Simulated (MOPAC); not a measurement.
Single-point calculation of CH$_{6}$FNSi (charge +1)

The run: single-point calculation of CH$_{6}$FNSi, charge +1, multiplicity 2. Method and program: PM6-D3, unrestricted, dispersion D3 (MOPAC 23.2.5).

The geometry was optimised with PM6-D3.

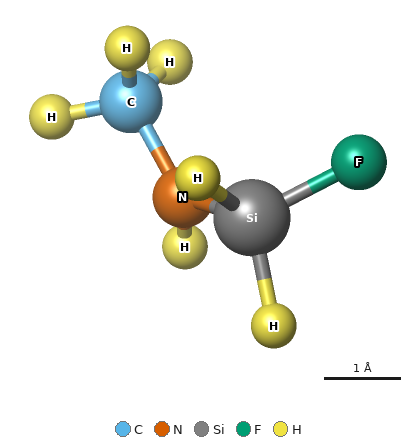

Figure 1. The input geometry (ball-and-stick view, seen at a tilt). Bond lengths as drawn: C–H 1.10 to 1.11 Å, C–N 1.48 Å, F–Si 1.59 Å, H–N 1.02 Å, H–Si 1.45 Å and N–Si 1.71 Å.

## Input (input.mop)
```
PM6-D3 CHARGE=1 UHF DOUBLET DISP 1SCF AUX(PRECISION=6) T=10M THREADS=1
CH6FNSi

C -0.866115 1 0.857460 1 -0.733593 1
N -0.516664 1 -0.096900 1 0.345115 1
Si 1.034980 1 -0.764553 1 0.630562 1
F 1.492050 1 -1.861552 1 -0.424117 1
H -1.480601 1 0.378554 1 -1.516853 1
H -1.429402 1 1.716063 1 -0.325955 1
H 0.038581 1 1.264181 1 -1.223517 1
H -1.355213 1 -0.455510 1 0.807996 1
H 0.972362 1 -1.447023 1 1.911601 1
H 2.050085 1 0.269555 1 0.542511 1
```

Machine: 1 thread of Arm Neoverse V2, 128 GiB of memory available, shared host.

Launched with:
```bash
mopac input.mop
```

## Log
```
MOPAC v23.2.5
PM6-D3 CALCULATION RESULTS

 *  PM6-D3     - CORRECT DISPERSION USING D3 METHOD
 *  DOUBLET    - SPIN STATE DEFINED AS A DOUBLET
 *  UHF        - UNRESTRICTED HARTREE-FOCK CALCULATION
 *
 *
 *
 *                 CHARGE ON SYSTEM = +1
 *
 *
 *
 *  1SCF       - DO 1 SCF AND THEN STOP
 *  THREADS=1  - MULTI-THREADING NOT USED
 *  AUX        - OUTPUT AUXILIARY INFORMATION
 *  DISP       - PRINT DISPERSION AND HYDROGEN BOND ENERGIES
PM6-D3 CHARGE=1 UHF DOUBLET DISP 1SCF AUX(PRECISION=6) T=10M THREADS=1
 CH6FNSi

   ATOM   CHEMICAL          X               Y               Z
  NUMBER   SYMBOL      (ANGSTROMS)     (ANGSTROMS)     (ANGSTROMS)

     1       C         -0.86611500  *   0.85746000  *  -0.73359300  *
     2       N         -0.51666400  *  -0.09690000  *   0.34511500  *
     3      Si          1.03498000  *  -0.76455300  *   0.63056200  *
     4       F          1.49205000  *  -1.86155200  *  -0.42411700  *
     5       H         -1.48060100  *   0.37855400  *  -1.51685300  *
     6       H         -1.42940200  *   1.71606300  *  -0.32595500  *
     7       H          0.03858100  *   1.26418100  *  -1.22351700  *
     8       H         -1.35521300  *  -0.45551000  *   0.80799600  *
     9       H          0.97236200  *  -1.44702300  *   1.91160100  *
    10       H          2.05008500  *   0.26955500  *   0.54251100  *

          CARTESIAN COORDINATES

    NO.       ATOM           X           Y           Z

     1         C         -0.8661      0.8575     -0.7336
     2         N         -0.5167     -0.0969      0.3451
     3        Si          1.0350     -0.7646      0.6306
     4         F          1.4921     -1.8616     -0.4241
     5         H         -1.4806      0.3786     -1.5169
     6         H         -1.4294      1.7161     -0.3260
     7         H          0.0386      1.2642     -1.2235
     8         H         -1.3552     -0.4555      0.8080
     9         H          0.9724     -1.4470      1.9116
    10         H          2.0501      0.2696      0.5425

           Empirical Formula: C H6 N Si F  =    10 atoms

      MOLECULAR POINT GROUP   :   C1

 DOUBLET STATE CALCULATION

          UHF CALCULATION, NO. OF ALPHA ELECTRONS =   13
                           NO. OF BETA  ELECTRONS =   12

 -------------------------------------------------------------------------------
 PM6-D3 CHARGE=1 UHF DOUBLET DISP 1SCF AUX(PRECISION=6) T=10M THREADS=1
 CH6FNSi

     1SCF WAS SPECIFIED, SO BFGS WAS NOT USED
     SCF FIELD WAS ACHIEVED

                              PM6-D3 CALCULATION

          FINAL HEAT OF FORMATION =         96.15700 KCAL/MOL =     402.32091 KJ/MOL

          TOTAL ENERGY            =     -21246.86330 KCAL/MOL = ELECTRONIC ENERGY + CORE-CORE REPULSION
          ENERGY OF ATOMS         =      21344.99947 KCAL/MOL
                              SUM =         98.13617 KCAL/MOL
          DISPERSION ENERGY       =         -1.50930 KCAL/MOL
          H-BOND ENERGY           =         -0.04132 KCAL/MOL
          MM CORRECTION FOR >N-   =         -0.42855 KCAL/MOL
                              SUM =         96.15700 KCAL/MOL = FINAL HEAT OF FORMATION

          TOTAL ENERGY            =       -921.35119 EV
          ELECTRONIC ENERGY       =      -2456.77062 EV
          CORE-CORE REPULSION     =       1535.41942 EV
          COSMO AREA              =        115.90 SQUARE ANGSTROMS
          COSMO VOLUME            =        103.34 CUBIC ANGSTROMS

          IONIZATION POTENTIAL    =         15.809305 EV
          ALPHA SOMO LUMO (EV)    =        -15.809 -5.119
          BETA  SOMO LUMO (EV)    =        -15.826 -8.506
          NO. OF ALPHA ELECTRONS  =         13
          NO. OF BETA  ELECTRONS  =         12
          MOLECULAR WEIGHT        =         79.1490         POINT GROUP:  C1

          MOLECULAR DIMENSIONS (Angstroms)

            Atom       Atom       Distance
            H     6    F     4     4.61994
            H     5    H     9     3.56937
            H    10    H     8     3.07632

          SCF CALCULATIONS        =          1

          WALL-CLOCK TIME         =      0.012 SECONDS
          COMPUTATION TIME        =      0.011 SECONDS

   ATOM   CHEMICAL          X               Y               Z
  NUMBER   SYMBOL      (ANGSTROMS)     (ANGSTROMS)     (ANGSTROMS)

     1       C         -0.86611500  *   0.85746000  *  -0.73359300  *
     2       N         -0.51666400  *  -0.09690000  *   0.34511500  *
     3      Si          1.03498000  *  -0.76455300  *   0.63056200  *
     4       F          1.49205000  *  -1.86155200  *  -0.42411700  *
     5       H         -1.48060100  *   0.37855400  *  -1.51685300  *
     6       H         -1.42940200  *   1.71606300  *  -0.32595500  *
     7       H          0.03858100  *   1.26418100  *  -1.22351700  *
     8       H         -1.35521300  *  -0.45551000  *   0.80799600  *
     9       H          0.97236200  *  -1.44702300  *   1.91160100  *
    10       H          2.05008500  *   0.26955500  *   0.54251100  *

                             CARTESIAN COORDINATES

   1    C       -0.866115000     0.857460000    -0.733593000
   2    N       -0.516664000    -0.096900000     0.345115000
   3   Si        1.034980000    -0.764553000     0.630562000
   4    F        1.492050000    -1.861552000    -0.424117000
   5    H       -1.480601000     0.378554000    -1.516853000
   6    H       -1.429402000     1.716063000    -0.325955000
   7    H        0.038581000     1.264181000    -1.223517000
   8    H       -1.355213000    -0.455510000     0.807996000
   9    H        0.972362000    -1.447023000     1.911601000
  10    H        2.050085000     0.269555000     0.542511000

           Empirical Formula: C H6 N Si F  =    10 atoms

      MOLECULAR POINT GROUP   :   C1

          ALPHA EIGENVALUES
 -44.99601 -38.33301 -30.30149 -24.88247 -23.12737 -22.14666 -20.89342 -20.09180
 -19.91451 -19.22980 -18.39656 -18.17083 -15.80930  -5.11899  -4.43234  -4.21268
  -3.95284  -3.40610  -3.15178  -2.06421  -1.29352  -0.89837  -0.74716  -0.41430
   0.12675   0.24705   0.37992

           BETA EIGENVALUES
 -44.97716 -36.70438 -29.72693 -24.38322 -22.72073 -20.77870 -20.59725 -20.09978
 -19.85211 -19.09779 -18.00023 -15.82645  -8.50636  -4.66568  -4.37384  -3.95623
  -3.65707  -3.14736  -3.06747  -1.75375  -1.01118  -0.81857  -0.58906  -0.20214
   0.17006   0.23966   0.37702

              NET ATOMIC CHARGES AND DIPOLE CONTRIBUTIONS

  ATOM NO.   TYPE          CHARGE      No. of ELECS.   s-Pop       p-Pop       d-Pop
    1          C          -0.416104        4.4161     1.10886     3.30724
    2          N          -0.017623        5.0176     1.51231     3.50532
    3         Si           0.758053        3.2419     1.08615     1.20604     0.94976
    4          F          -0.304733        7.3047     1.93072     5.37401
    5          H           0.248739        0.7513     0.75126
    6          H           0.242955        0.7570     0.75704
    7          H           0.228091        0.7719     0.77191
    8          H           0.270694        0.7293     0.72931
    9          H          -0.002252        1.0023     1.00225
   10          H          -0.007819        1.0078     1.00782
 DIPOLE           X         Y         Z       TOTAL
 POINT-CHG.    -4.225     4.290     1.474     6.199
 HYBRID        -1.070    -0.436    -0.839     1.428
 SUM           -5.295     3.854     0.634     6.579

          ATOMIC ORBITAL ELECTRON POPULATIONS

     Atom    s        px        py        pz      x^2-y^2     xz        z^2       yz        xy
    1  C   1.10886   1.23038   1.06021   1.01666
    2  N   1.51231   1.30990   1.09970   1.09571
    3 Si   1.08615   0.38650   0.43102   0.38853   0.11325   0.08003   0.26471   0.22107   0.27069
    4  F   1.93072   1.82817   1.76248   1.78336
    5  H   0.75126
    6  H   0.75704
    7  H   0.77191
    8  H   0.72931
    9  H   1.00225
   10  H   1.00782

                    (SZ)    =    0.500000
                    (S**2)  =    0.760209

          ATOMIC ORBITAL SPIN POPULATIONS

    Atom   Total    s     px     py     pz   x^2-y^2  xz     z^2    yz     xy
         Atomic
    1  C -0.0402 -0.008 -0.010 -0.010 -0.011
    2  N  0.9842  0.051  0.055  0.476  0.402
    3 Si  0.0066  0.000 -0.016  0.001  0.009  0.003  0.009 -0.003  0.001  0.002
    4  F  0.0077  0.000  0.006  0.000  0.001
    5  H  0.0509  0.051
    6  H  0.0396  0.040
    7  H  0.0016  0.002
    8  H -0.0452 -0.045
    9  H -0.0027 -0.003
   10  H -0.0024 -0.002

 *                    *
 * JOB ENDED NORMALLY *
 *                    *

 TOTAL JOB TIME:             0.02 SECONDS

 == MOPAC DONE ==
```

## Summary

```json
{"quantity": "outcome", "value": "converged"}
{"quantity": "total energy", "value": "−33.859032 hartree"}
{"quantity": "dispersion energy", "value": "−0.002405 hartree"}
{"quantity": "heat of formation", "value": "96.16 kcal/mol"}
{"quantity": "basis functions", "value": "27"}
{"quantity": "⟨S²⟩", "value": "0.760"}
{"quantity": "peak memory", "value": "0.072 GiB"}
```

## Notes

MOPAC's energies along a path are heats of formation.
